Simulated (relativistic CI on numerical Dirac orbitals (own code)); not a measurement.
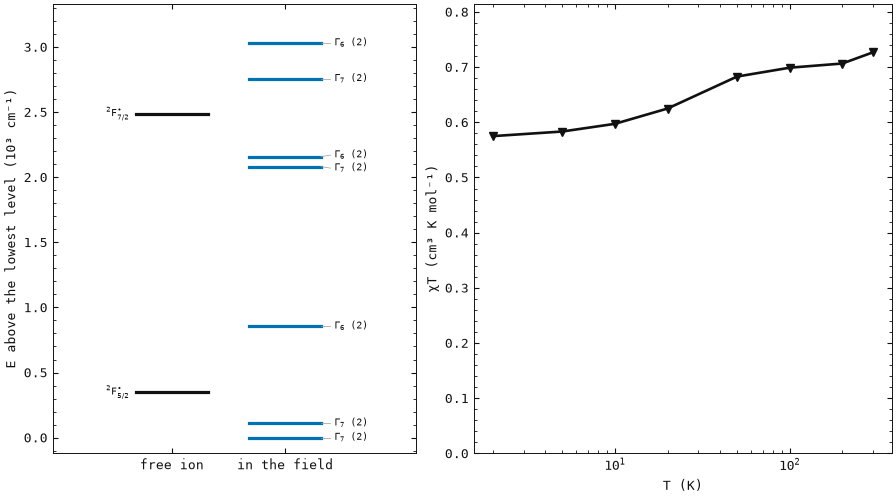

Levels and susceptibility of an f-shell ion of charge +3 in a field of D4h symmetry with B20 = 1,500, B40 = 1,810, B44 = −150, B60 = −570, B64 = 480 cm⁻¹ (Wybourne parameters). Labels give the double-group representation and, in brackets, the degeneracy; the lowest 7 of 7 levels are drawn. Method of calculation: relativistic CI on Dirac orbitals, KLI exchange-only orbitals, Breit term, model QED, valence Slater integrals scaled by 0.75 (in-house radial CI code). One open-shell configuration in a parametric field without covalency; powder susceptibility by Van Vleck's formula.

> Which ion is it? Describe its ground state.

Ce³⁺, 4f. The free ion's lowest level is ²F°₅/₂. The ground level is Γ₇, a Kramers doublet, with total spin S = 0.50 and J = 2.50 (from expectation values); its principal g values, for an effective spin of 1/2, are 0.35, 0.35 and 4.24. The next level lies at 110 cm⁻¹ (Γ₇). The field lowers the ground state by 348 cm⁻¹ against the free ion. χT is 0.575 cm³ K mol⁻¹ at 2 K, 0.683 at 50 K and 0.727 at 300 K, an effective moment of 2.41 μB at room temperature.
